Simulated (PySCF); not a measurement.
**C5H5N: a tour of settings**

Aim: see how C5H5N (`N#CCC1C=C1`) answers to the choice of functional, basis, grid and SCF options.

Computed with PySCF 2.14.0, with density-fitted response routines of our own, on a single molecule, in the gas phase or a continuum. Atoms are numbered from 0 throughout.

## Step 1: The starting structure

11 atoms, charge 0, multiplicity 1; geometry from: GFN2-xTB.

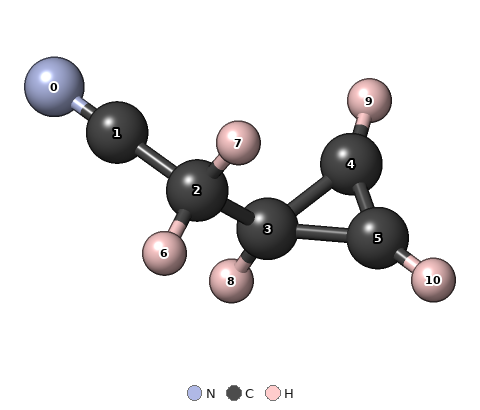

As it starts; nitrogen light blue, carbon dark grey, hydrogen pink, atoms numbered.

## Step 2: Spin-spin couplings: OLYP/3-21G

What the job is given:

```
{"job": {"kind": "j", "xc": "OLYP", "basis": "3-21G", "scf": {"guess": "huckel"}}, "charge": 0, "multiplicity": 1}
N     -1.513742     2.061630     1.620717
C     -1.235323     1.047404     1.172326
C     -0.866141    -0.214437     0.582845
C      0.019786     0.008117    -0.640896
C      1.500017     0.179193    -0.481841
C      1.112820    -0.963550    -0.965463
H     -1.780557    -0.746742     0.301539
H     -0.331787    -0.805499     1.332264
H     -0.492769     0.529932    -1.445520
H      2.266465     0.841718    -0.165123
H      1.326656    -1.935096    -1.336811
```

Level: OLYP/3-21G indirect spin-spin coupling, non-relativistic, gas phase.

The run is started by

```
> OMP_NUM_THREADS=1 python probes_run.py task.json out
```

This one command runs all jobs of the session in turn.

The program printed:

```text
final grid: 93896 points
cycle   1  E = -238.3856529398  dE =  4.890e+00  |g| = 4.564e+00  |ddm| = 9.775e+00
cycle   2  E = -207.1496089181  dE =  3.124e+01  |g| = 7.391e+00  |ddm| = 4.335e+01
cycle   3  E = -232.3881177470  dE = -2.524e+01  |g| = 4.044e+00  |ddm| = 4.621e+01
cycle   4  E = -233.2800429171  dE = -8.919e-01  |g| = 4.981e+00  |ddm| = 2.650e+01
cycle   5  E = -246.2943213786  dE = -1.301e+01  |g| = 1.281e+00  |ddm| = 1.802e+01
cycle   6  E = -246.5752265028  dE = -2.809e-01  |g| = 6.985e-01  |ddm| = 1.653e+00
cycle   7  E = -246.5870799271  dE = -1.185e-02  |g| = 6.932e-01  |ddm| = 1.262e+00
cycle   8  E = -246.6726987024  dE = -8.562e-02  |g| = 3.672e-01  |ddm| = 4.763e-01
cycle   9  E = -246.6987295108  dE = -2.603e-02  |g| = 1.817e-01  |ddm| = 4.370e-01
cycle  10  E = -246.7077243834  dE = -8.995e-03  |g| = 4.894e-02  |ddm| = 2.483e-01
cycle  11  E = -246.7082780286  dE = -5.536e-04  |g| = 1.312e-02  |ddm| = 7.246e-02
cycle  12  E = -246.7083192913  dE = -4.126e-05  |g| = 4.243e-03  |ddm| = 2.378e-02
cycle  13  E = -246.7083240262  dE = -4.735e-06  |g| = 8.416e-04  |ddm| = 6.221e-03
cycle  14  E = -246.7083241728  dE = -1.465e-07  |g| = 3.626e-04  |ddm| = 1.333e-03
cycle  15  E = -246.7083242045  dE = -3.177e-08  |g| = 9.358e-05  |ddm| = 5.381e-04
cycle  16  E = -246.7083242070  dE = -2.472e-09  |g| = 4.831e-06  |ddm| = 1.730e-04
cycle  17  E = -246.7083242070  dE = -6.992e-12  |g| = 1.522e-06  |ddm| = 1.306e-05
converged SCF energy = -246.7083242070

Indirect spin-spin couplings (Hz)
  i      j    bonds     total        FC       PSO       DSO        SD
  0 N    1 C    1     -6.161    -4.082     1.163    -0.033    -3.209
  0 N    2 C    2      3.697     3.346     0.353     0.064    -0.067
  0 N    3 C    3     -0.911    -0.954     0.040     0.022    -0.019
  0 N    6 H    3     -1.378    -1.526    -0.092     0.198     0.042
  0 N    7 H    3     -1.385    -1.548    -0.078     0.194     0.047
  0 N    8 H    4      0.163     0.036     0.073     0.067    -0.012
  1 C    2 C    1     42.176    43.030    -1.116     0.262         -
  1 C    3 C    2     -3.326    -3.309    -0.080     0.063         -
  1 C    4 C    3      1.396     1.373     0.010     0.013         -
  1 C    5 C    3      4.655     4.705     0.005    -0.055         -
  1 C    6 H    2     -7.231    -7.207    -0.005    -0.018         -
  1 C    7 H    2     -7.493    -7.466    -0.026    -0.001         -
  1 C    8 H    3      0.535     0.454    -0.024     0.104         -
  1 C    9 H    4      0.880     0.900    -0.002    -0.017         -
  2 C    3 C    1     32.197    32.125    -0.169     0.241         -
  2 C    4 C    2     -0.595    -0.450    -0.132    -0.013         -
  2 C    5 C    2      0.178     0.309    -0.119    -0.012         -
  2 C    6 H    1    105.052   103.143     0.967     0.942         -
  2 C    7 H    1    106.778   104.916     0.888     0.975         -
  2 C    8 H    2      6.353     6.358     0.125    -0.130         -
  2 C    9 H    3     -1.208    -1.027     0.077    -0.258         -
  2 C   10 H    3     -1.280    -1.130     0.092    -0.242         -
  3 C    4 C    1      8.249     8.537    -0.484     0.196         -
  3 C    5 C    1      7.870     8.154    -0.479     0.195         -
  3 C    6 H    2     -4.155    -4.251     0.148    -0.052         -
  3 C    7 H    2     -5.637    -5.709     0.130    -0.058         -
  3 C    8 H    1    126.008   124.353     0.588     1.066         -
  3 C    9 H    2     -0.109     0.216     0.245    -0.570         -
  3 C   10 H    2     -0.076     0.247     0.256    -0.578         -
  4 C    5 C    1     39.582    43.898    -4.478     0.162         -
  4 C    6 H    3      5.709     6.096     0.069    -0.456         -
  4 C    7 H    3      0.687     0.625     0.011     0.052         -
  4 C    8 H    2     -2.234    -1.988     0.086    -0.332         -
  4 C    9 H    1    151.226   150.796    -0.413     0.843         -
  4 C   10 H    2     -4.634    -3.575    -0.156    -0.904         -
  5 C    6 H    3      1.142     1.260     0.061    -0.180         -
  5 C    7 H    3      1.133     1.059    -0.015     0.089         -
  5 C    8 H    2     -2.119    -1.873     0.098    -0.345         -
  5 C    9 H    2     -4.482    -3.438    -0.142    -0.902         -
  5 C   10 H    1    149.382   148.916    -0.364     0.831         -
  6 H    7 H    2    -15.779   -14.788     1.061    -2.052         -
  6 H    8 H    3      1.548     1.677     0.159    -0.288         -
  6 H    9 H    4     -0.742     0.357     0.715    -1.814         -
  6 H   10 H    4      0.577     1.016     0.246    -0.686         -
  7 H    8 H    3      4.983     6.517     1.189    -2.722         -
  7 H    9 H    4     -0.304     0.139     0.193    -0.637         -
  7 H   10 H    4     -0.332     0.006     0.139    -0.477         -
  8 H    9 H    3     -2.448    -1.194     0.658    -1.911         -
  8 H   10 H    3     -2.553    -1.279     0.678    -1.951         -
  9 H   10 H    3     -0.507     1.296     0.839    -2.642         -
```

Run time: 21 s. Hardware: 1 thread, shared host.

The basis is not made for couplings: without tight functions at the nuclei these values are rough.

Couplings of 1 Hz or more, nine at most for each number of bonds, with means over like pairs (isotopes 13C, 1H, 15N):

```tsv
pair	bonds	J (Hz)	Fermi contact (Hz)	dihedral (°)
C4–H9	1	150.3	149.9	–
C3–H8	1	126.0	124.4	–
C2–H6	1	105.9	104.0	–
C1–C2	1	42.2	43.0	–
C4–C5	1	39.6	43.9	–
C2–C3	1	32.2	32.1	–
C3–C4	1	8.1	8.3	–
N0–C1	1	-6.2	-4.1	–
H6–H7	2	-15.8	-14.8	–
C1–H6	2	-7.4	-7.3	–
C2–H8	2	6.4	6.4	–
C3–H6	2	-4.9	-5.0	–
C4–H10	2	-4.6	-3.5	–
N0–C2	2	3.7	3.3	–
C1–C3	2	-3.3	-3.3	–
C4–H8	2	-2.2	-1.9	–
C4–H6	3	3.4	3.6	–
H6–H8	3	3.3	4.1	–
C1–C4	3	3.0	3.0	–
H8–H9	3	-2.5	-1.2	74
N0–H6	3	-1.4	-1.5	–
C2–H9	3	-1.2	-1.1	-74
```

The spin-dipole term was solved for some atoms only; pairs without it lack that part.

Quadrupole couplings from the field gradients of the same density:

```tsv
atom	isotope	eQq/h (MHz)	η
N0	14N	-3.249	0.03
```

## Step 3: NMR shieldings: BP86/pcSseg-1 in dichloromethane

Same as in step 2 but for these lines:

```diff
@@ -1,2 +1,2 @@
-{"job": {"kind": "j", "xc": "OLYP", "basis": "3-21G", "scf": {"guess": "huckel"}}, "charge": 0, "multiplicity": 1}
+{"job": {"kind": "nmr", "xc": "BP86", "basis": "pcSseg-1", "solvent": "dichloromethane", "pop": true}, "charge": 0, "multiplicity": 1}
 N     -1.513742     2.061630     1.620717
```

Method: GIAO BP86/pcSseg-1 NMR shielding, non-relativistic, IEF-PCM dichloromethane.

The program printed:

```text
coarse grid: 9592 points
cycle   1  E = -248.0455196262  dE =  7.763e-01  |g| = 5.092e-01  |ddm| = 3.124e+00
cycle   2  E = -247.8920483651  dE =  1.535e-01  |g| = 9.680e-01  |ddm| = 1.346e+00
cycle   3  E = -248.0885011777  dE = -1.965e-01  |g| = 3.087e-01  |ddm| = 9.311e-01
cycle   4  E = -248.1103402107  dE = -2.184e-02  |g| = 3.925e-02  |ddm| = 2.239e-01
cycle   5  E = -248.1106454158  dE = -3.052e-04  |g| = 1.640e-02  |ddm| = 5.010e-02
cycle   6  E = -248.1107067307  dE = -6.131e-05  |g| = 4.452e-03  |ddm| = 1.635e-02
cycle   7  E = -248.1107108276  dE = -4.097e-06  |g| = 1.832e-03  |ddm| = 5.192e-03
final grid: 93896 points
cycle   8  E = -248.1597581687  dE = -2.895e-05  |g| = 5.972e-03  |ddm| = 2.784e-02
cycle   9  E = -248.1597274226  dE =  3.075e-05  |g| = 1.234e-02  |ddm| = 1.477e-02
cycle  10  E = -248.1597662931  dE = -3.887e-05  |g| = 2.187e-03  |ddm| = 1.006e-02
cycle  11  E = -248.1597675481  dE = -1.255e-06  |g| = 1.342e-04  |ddm| = 1.898e-03
cycle  12  E = -248.1597675504  dE = -2.217e-09  |g| = 1.056e-04  |ddm| = 2.321e-04
cycle  13  E = -248.1597675524  dE = -2.033e-09  |g| = 4.934e-05  |ddm| = 1.082e-04
cycle  14  E = -248.1597675529  dE = -4.883e-10  |g| = 1.494e-05  |ddm| = 3.658e-05
converged SCF energy = -248.1597675529

GIAO shielding tensors (ppm)
atom      isotropic    diamagn.    paramagn.     s11        s22        s33       span
  0 N       -9.545     343.486    -353.030   -166.720   -156.200    294.287    461.007
  1 C       57.154     258.904    -201.750    -60.862    -55.452    287.774    348.636
  2 C      154.553     248.488     -93.935    133.086    153.371    177.202     44.116
  3 C      163.912     241.947     -78.036    121.060    129.346    241.329    120.269
  4 C       58.220     253.214    -194.994    -77.908     71.802    180.767    258.675
  5 C       57.617     255.002    -197.385    -77.168     72.315    177.704    254.872
  6 H       28.450      27.016       1.434     23.761     28.057     33.531      9.770
  7 H       30.132      28.329       1.803     25.952     29.689     34.756      8.804
  8 H       29.750      29.518       0.232     23.553     27.826     37.871     14.318
  9 H       23.949      32.152      -8.203     20.638     25.193     26.016      5.379
 10 H       24.090      31.990      -7.900     20.950     25.217     26.102      5.152
```

Wall time 26 s (1 thread, shared host).

Shifts follow as δ = σ(reference) − σ, with reference shieldings (ppm) from runs at the same level and on the same kind of geometry: ¹H TMS 31.69, ¹³C TMS 183.1. The references are single molecules in the same continuum. Atoms listed in one row are averaged.

```tsv
atoms	environment	σ (ppm)	δ (ppm)
C1	nitrile carbon	57.2	126.0
C4, C5	alkene CH	57.9	125.2
C2	sp3 CH2 α to a nitrile	154.6	28.6
C3	three-membered-ring carbon	163.9	19.2
H9, H10	hydrogen on an alkene CH	24.02	7.67
H6, H7	hydrogen on an sp3 CH2 α to a nitrile	29.29	2.40
H8	hydrogen on a three-membered-ring carbon	29.75	1.94
N0	nitrile nitrogen	-9.5	–
```

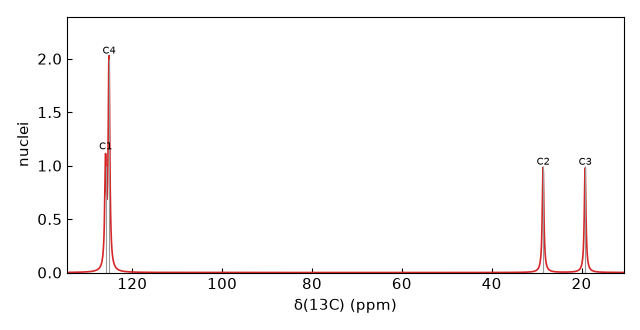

¹³C lines at the computed shifts, without couplings. Lines are broadened to a width of 0.43 ppm (Lorentzian).

Charges from the same density, by scheme (e):

```tsv
atoms	Mulliken	IAO	Hirshfeld	ESP fit
N0	-0.30	-0.32	-0.29	-0.58
C1	0.03	0.17	0.09	0.45
C2	-0.09	-0.32	-0.03	-0.33
C3	-0.20	-0.11	-0.03	0.12
C4, C5	-0.04	-0.15	-0.03	-0.24
```

ESP fit charges:

```tsv
atom	value (e)
N0	-0.58
C1	0.45
C2	-0.33
C3	0.12
C4	-0.22
C5	-0.25
H6	0.15
H7	0.18
H8	0.05
H9	0.21
H10	0.22
```

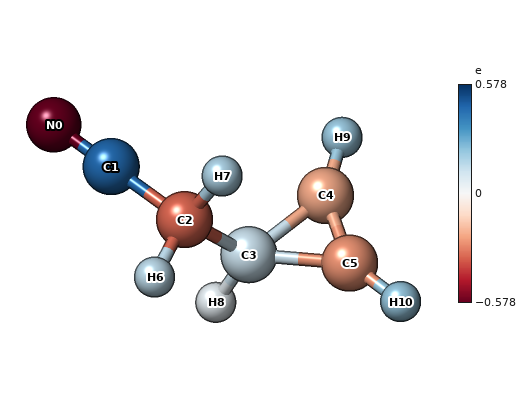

ESP fit charges, as colours on the atoms.

Mayer bond orders: N0–C1 3.09, C1–C2 1.05, C2–C3 0.99, C3–C4 0.93, C4–C5 1.70, C5–C3 0.94.

Ring of atoms C3, C4, C5: NICS(0) -29.0, NICS(1) -7.2, NICS(1)zz -15.8 ppm (means of both faces).

In rings of three or four atoms NICS is ruled by the nearby σ bonds, so it says little on aromaticity.

## Step 4: Spin-spin couplings: BHandHLYP/6-31++G**

Same as in step 3 but for these lines:

```diff
@@ -1,2 +1,2 @@
-{"job": {"kind": "nmr", "xc": "BP86", "basis": "pcSseg-1", "solvent": "dichloromethane", "pop": true}, "charge": 0, "multiplicity": 1}
+{"job": {"kind": "j", "xc": "BHandHLYP", "basis": "6-31++G**"}, "charge": 0, "multiplicity": 1}
 N     -1.513742     2.061630     1.620717
```

Level: BHandHLYP/6-31++G** indirect spin-spin coupling, non-relativistic, gas phase.

The program printed:

```text
coarse grid: 9592 points
cycle   1  E = -248.0040082423  dE =  1.182e+00  |g| = 4.450e-01  |ddm| = 4.435e+00
cycle   2  E = -247.9551825851  dE =  4.883e-02  |g| = 6.955e-01  |ddm| = 1.635e+00
cycle   3  E = -248.0613487604  dE = -1.062e-01  |g| = 4.661e-02  |ddm| = 7.588e-01
cycle   4  E = -248.0618704166  dE = -5.217e-04  |g| = 2.688e-02  |ddm| = 2.146e-01
cycle   5  E = -248.0620575907  dE = -1.872e-04  |g| = 4.932e-03  |ddm| = 8.744e-02
cycle   6  E = -248.0620631876  dE = -5.597e-06  |g| = 2.094e-03  |ddm| = 2.040e-02
final grid: 93896 points
cycle   7  E = -248.0333246113  dE = -8.574e-06  |g| = 3.143e-03  |ddm| = 6.274e-02
cycle   8  E = -248.0333235064  dE =  1.105e-06  |g| = 3.924e-03  |ddm| = 2.063e-02
cycle   9  E = -248.0333272257  dE = -3.719e-06  |g| = 4.988e-04  |ddm| = 9.053e-03
cycle  10  E = -248.0333272773  dE = -5.156e-08  |g| = 2.047e-04  |ddm| = 8.714e-04
cycle  11  E = -248.0333272843  dE = -7.091e-09  |g| = 8.101e-05  |ddm| = 4.446e-04
cycle  12  E = -248.0333272860  dE = -1.704e-09  |g| = 1.535e-05  |ddm| = 1.820e-04
cycle  13  E = -248.0333272861  dE = -5.741e-11  |g| = 4.684e-06  |ddm| = 3.602e-05
converged SCF energy = -248.0333272861

Indirect spin-spin couplings (Hz)
  i      j    bonds     total        FC       PSO       DSO        SD
  0 N    1 C    1    -25.435   -18.999    -0.211    -0.007    -6.218
  0 N    2 C    2      3.187     2.870     0.353     0.069    -0.104
  0 N    3 C    3     -2.015    -2.038     0.038     0.024    -0.039
  0 N    5 C    4     -0.167    -0.195    -0.006     0.032     0.001
  0 N    6 H    3     -3.362    -3.310    -0.304     0.211     0.041
  0 N    7 H    3     -3.398    -3.364    -0.285     0.206     0.045
  0 N    8 H    4      0.152     0.084     0.018     0.074    -0.024
  1 C    2 C    1     84.223    85.568    -1.601     0.256         -
  1 C    3 C    2     -5.966    -5.928    -0.105     0.067         -
  1 C    4 C    3      2.373     2.346     0.013     0.014         -
  1 C    5 C    3      5.571     5.605     0.022    -0.055         -
  1 C    6 H    2    -12.304   -12.203    -0.072    -0.029         -
  1 C    7 H    2    -12.852   -12.751    -0.089    -0.011         -
  1 C    8 H    3      0.697     0.604    -0.013     0.106         -
  1 C    9 H    4      0.992     0.968     0.040    -0.017         -
  1 C   10 H    4      0.310     0.380     0.198    -0.269         -
  2 C    3 C    1     59.867    59.890    -0.260     0.238         -
  2 C    4 C    2     -0.883    -0.691    -0.177    -0.015         -
  2 C    5 C    2      0.706     0.899    -0.179    -0.014         -
  2 C    6 H    1    164.726   163.139     0.744     0.842         -
  2 C    7 H    1    167.800   166.270     0.652     0.878         -
  2 C    8 H    2     10.088    10.087     0.154    -0.153         -
  2 C    9 H    3     -1.493    -1.385     0.158    -0.266         -
  2 C   10 H    3     -1.537    -1.444     0.155    -0.248         -
  3 C    4 C    1     27.245    27.870    -0.805     0.179         -
  3 C    5 C    1     27.158    27.757    -0.777     0.178         -
  3 C    6 H    2     -6.993    -7.053     0.127    -0.067         -
  3 C    7 H    2     -7.779    -7.910     0.206    -0.075         -
  3 C    8 H    1    190.991   189.676     0.342     0.973         -
  3 C    9 H    2      2.540     2.735     0.403    -0.599         -
  3 C   10 H    2      2.700     2.891     0.416    -0.607         -
  4 C    5 C    1     79.985    85.279    -5.433     0.138         -
  4 C    6 H    3      7.371     7.693     0.149    -0.471         -
  4 C    7 H    3      1.041     0.963     0.033     0.045         -
  4 C    8 H    2     -2.535    -2.336     0.164    -0.363         -
  4 C    9 H    1    244.051   244.666    -1.352     0.736         -
  4 C   10 H    2     -6.195    -5.518     0.267    -0.944         -
  5 C    6 H    3      1.712     1.779     0.122    -0.188         -
  5 C    7 H    3      1.489     1.408    -0.003     0.084         -
  5 C    8 H    2     -2.210    -2.013     0.178    -0.375         -
  5 C    9 H    2     -5.868    -5.216     0.291    -0.942         -
  5 C   10 H    1    242.362   242.916    -1.280     0.726         -
  6 H    7 H    2    -21.479   -21.051     1.858    -2.285         -
  6 H    8 H    3      2.209     2.231     0.338    -0.360         -
  6 H   10 H    4      1.002     1.225     0.494    -0.718         -
  7 H    8 H    3      7.899     8.772     1.938    -2.811         -
  8 H    9 H    3     -2.559    -1.851     1.278    -1.986         -
  8 H   10 H    3     -2.756    -2.033     1.303    -2.026         -
  9 H   10 H    3      2.882     3.805     1.808    -2.730         -
```

Run time: 37 s. Hardware: 1 thread, shared host.

This basis has no tight s functions, so the Fermi-contact terms are rough.

This run: J(C4,H9) 243.2 Hz, J(C3,H8) 191.0 Hz, J(C2,H6) 166.3 Hz (means over like pairs).

(Part 1 of 2 ends here.)
